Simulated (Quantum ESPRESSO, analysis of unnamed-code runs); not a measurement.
# Vibrations at N_P in InP (F-43m) from displaced atoms (Quantum ESPRESSO), part 2 of 2

Aim: the highest vibrational modes at N_P in InP (F-43m), charge 0, from forces under small displacements. Model: a cell of 64 host atoms with 1 P taken out and 1 N put in.

Quantum ESPRESSO 7.5; Quantum ESPRESSO plane-wave DFT, PBE, GBRV 1.5 PBE potentials; relaxation and finite-displacement force constants of a defect supercell.

So far: The starting structure; Relaxation.

## (2) Relaxation (continued)

Level of this step: Quantum ESPRESSO plane-wave DFT, PBE, GBRV 1.5 PBE potentials; relaxation of all atoms of a defect supercell at fixed charge in a uniform background (Quantum ESPRESSO).

Relaxation path:

```
step  energy less that of the first step (eV)
   0                                   0.0000
   1                                  -0.2932
   2                                  -0.5567
   3                                  -0.8620
   4                                  -1.1396
   5                                  -1.2170
   6                                  -1.2461
   7                                  -1.2728
   8                                  -1.3015
   9                                  -1.3222
  10                                  -1.3250
  11                                  -1.3276
  12                                  -1.3297
  13                                  -1.3303
  14                                  -1.3307
  15                                  -1.3310
  16                                  -1.3312
```

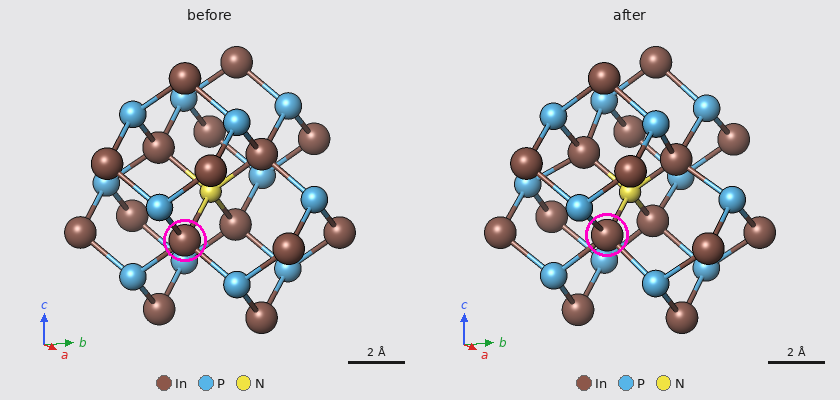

Before and after: the atoms that start within 5 Å of the centre. In34, which moves most, is ringed if it is among them.

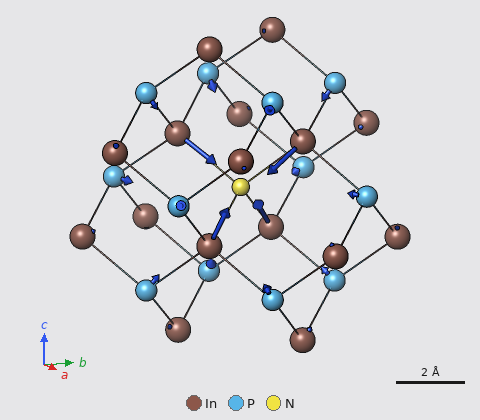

Displacements in the relaxation near the centre, exaggerated; the longest in the cell stands for 0.29 Å.

The atoms that moved most (Å):

```
atom      dx      dy      dz  length
In34  -0.162   0.181  -0.163   0.292
In19   0.172   0.182   0.147   0.291
In57  -0.146  -0.197   0.155   0.290
In12   0.174  -0.153  -0.165   0.284
 P46  -0.086  -0.066  -0.007   0.109
 P14   0.073  -0.074  -0.008   0.104
  P6   0.079   0.057   0.011   0.098
 P31   0.003  -0.076   0.061   0.098
```

From the first step to the last the energy fell by 1.331 eV, and the largest move was 0.29 Å (In34 and 2 other atoms alike).

## (3) Displaced atoms

Forces at +u and −u give one row of force constants by a central difference; the threshold is tighter, since small differences of forces are read.

5 atoms, the light atom and those nearest to it (N8, In12, In19, In34 and In57) are moved by ±0.015 Å along x, y and z, one at a time: 30 runs. The first:

Contents of pw.in:

```
&CONTROL
  calculation = 'scf'
  prefix = 'pwscf'
  outdir = './tmp'
  pseudo_dir = './pseudo'
  tprnfor = .true.
  disk_io = 'low'
/
&SYSTEM
  ibrav = 0
  nat = 64
  ntyp = 3
  ecutwfc = 45
  ecutrho = 360
  nbnd = 296
  occupations = 'smearing'
  smearing = 'fd'
  degauss = 0.00073499
  nosym = .true.
/
&ELECTRONS
  conv_thr = 1d-09
  electron_maxstep = 100
  mixing_beta = 0.5
  startingpot = 'file'
  startingwfc = 'file'
/
ATOMIC_SPECIES
In   114.8180 in_pbe_v1.4.uspp.F.UPF
P     30.9738 p_pbe_v1.5.uspp.F.UPF
N     14.0070 n_pbe_v1.2.uspp.F.UPF
CELL_PARAMETERS angstrom
  11.8742398762    0.0000000000    0.0000000000
   0.0000000000    0.0000000000  -11.8742398762
   0.0000000000   11.8742398762    0.0000000000
ATOMIC_POSITIONS crystal
In     0.0000882389    0.0000522602   -0.0001857777
In     0.0008118964    0.2499369840    0.2499806834
[... 4 atom lines left out ...]
P      0.3751992674    0.1301207405    0.1297030293
N      0.3761493057    0.3751030650    0.3750248306
[... 3 atom lines left out ...]
In     0.2642366708    0.2643906274    0.4858052322
[... 6 atom lines left out ...]
In     0.2640648163    0.4857816568    0.2642882337
[... 14 atom lines left out ...]
In     0.4857602597    0.2643509109    0.2643259614
[... 22 atom lines left out ...]
In     0.4855511807    0.4858200088    0.4858605763
[... 6 atom lines left out ...]
P      0.8746130906    0.8751311101    0.8749720364
K_POINTS gamma
```

The run is started by

```
$ OMP_NUM_THREADS=1 mpirun -n 4 pw.x -in pw.in > pw.out
```

What it wrote:

```text
[shortened: banners, details of potentials and solvers, and blank lines are left out]
[banner, memory and clock lines left out]
     gamma-point specific algorithms are used
     one sub-group per band group will be used
     bravais-lattice index     =            0
     lattice parameter (alat)  =      22.4391  a.u.
     unit-cell volume          =   11298.3248 (a.u.)^3
     number of atoms/cell      =           64
     number of atomic types    =            3
     number of electrons       =       576.00
     number of Kohn-Sham states=          296
     kinetic-energy cutoff     =      45.0000  Ry
     charge density cutoff     =     360.0000  Ry
     scf convergence threshold =      1.0E-09
     mixing beta               =       0.5000
     number of iterations used =            8  plain     mixing
     Exchange-correlation= SLA  PW   PBE  PBE
                           (   1   4   3   4   0   0   0)
     crystal axes: (cart. coord. in units of alat)
[...]
The initial density is read from file :
     ./tmp/pwscf.save/charge-density
     Self-consistent Calculation
     iteration #  1     ecut=    45.00 Ry     beta= 0.50
     total energy              =   -4773.23439550 Ry
     estimated scf accuracy    <       0.01488950 Ry
     iteration #  2     ecut=    45.00 Ry     beta= 0.50
[...]
total energy              =   -4773.23796141 Ry
     estimated scf accuracy    <          4.6E-09 Ry
     iteration # 11     ecut=    45.00 Ry     beta= 0.50
[...]
k = 0.0000 0.0000 0.0000 ( 28778 PWs)   bands (ev):
    -8.5508  -7.8554  -7.8552  -7.8337  -7.8225  -7.8223  -7.8214  -7.8203
[...]
the Fermi energy is     6.5677 ev
!    total energy              =   -4773.23796141 Ry
     estimated scf accuracy    <          9.3E-10 Ry
[...]
convergence has been achieved in  11 iterations
     Forces acting on atoms (cartesian axes, Ry/au):
     atom    1 type  1   force =    -0.00000186    0.00021212   -0.00008270
[...]
Total force =     0.005531     Total SCF correction =     0.000119
```

Force on N8 when it is itself moved (eV/Å):

```
move       Fx       Fy       Fz
  −x   0.1218  -0.0003   0.0005
  +x  -0.1191  -0.0004   0.0007
  −y   0.0014   0.1201   0.0007
  +y   0.0013  -0.1209   0.0004
  −z   0.0012  -0.0002   0.1211
  +z   0.0015  -0.0005  -0.1199
```

## (4) The modes

The force constants among the moved atoms are symmetrised, corrected on the diagonal by the sum over all atoms, weighted by the masses and diagonalised.

Frequencies (cm⁻¹): 99, 99, 99, 125, 125, 125, 136, 136, 136, 138, 138, 164, 401, 401, 401.

The highest, neighbours within 1.3 cm⁻¹ together:

```
mode (cm⁻¹)  modes   mostly on  share
        401      3          N8   0.97
        164      1  4 In atoms   1.00
        138      2  4 In atoms   1.00
        136      3  4 In atoms   1.00
        125      3  4 In atoms   1.00
```

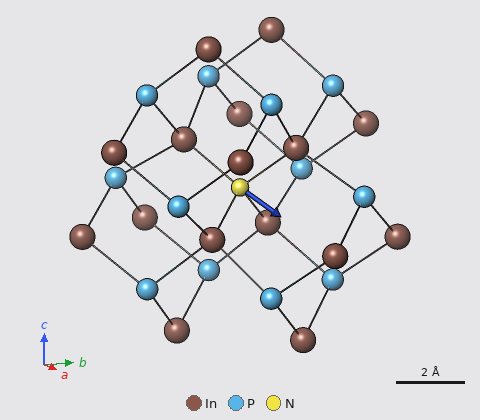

Displacements in the mode at 401 cm⁻¹; arrows are exaggerated.

With one mass changed (modes that lie mostly on that atom and can be followed):

```
atom  new mass (u)  mode (cm⁻¹)  with the new mass (cm⁻¹)  old over new
  N8        15.000          401                       388         1.034
  N8        15.000          401                       388         1.034
  N8        15.000          401                       388         1.034
```

## (5) Outcome

```
atoms displaced      : 5
highest modes        : 401 (3 modes), 164, 138 (2 modes), 136 (3 modes) cm⁻¹
highest mode lies on : N8, share 0.97
```

In words: The highest mode lies at 401 cm⁻¹, with a share of 0.97 on N8. In the relaxed cell the nearest neighbours of N8 are In12 at 2.28 Å, In57 at 2.28 Å and In19 at 2.28 Å. A mass of 15.00 u on N8 moves the 401 cm⁻¹ mode to 388 cm⁻¹, a ratio of 1.034 against 1.035 for the atom alone on a fixed wall. The host's spectrum isn't part of this session; modes inside it are discrete here only because the other atoms are held. Limits: harmonic modes at zero temperature, one cell at the zone centre, and PBE's own bond lengths, which move frequencies by a few per cent; hydrogen in a bridge or a short hydrogen bond is strongly anharmonic, and modes on the outer displaced atoms depend on the cut.

[Logs are printed without paths, hosts, clocks, repeated set-up lines and the standing remarks that a program may print on its own settings, such as how far it seeks lower states.]

[Hosts, paths, dates, database ids (printed as entryN), source tags and the programs' standing remarks are cut or masked in the printed files.]
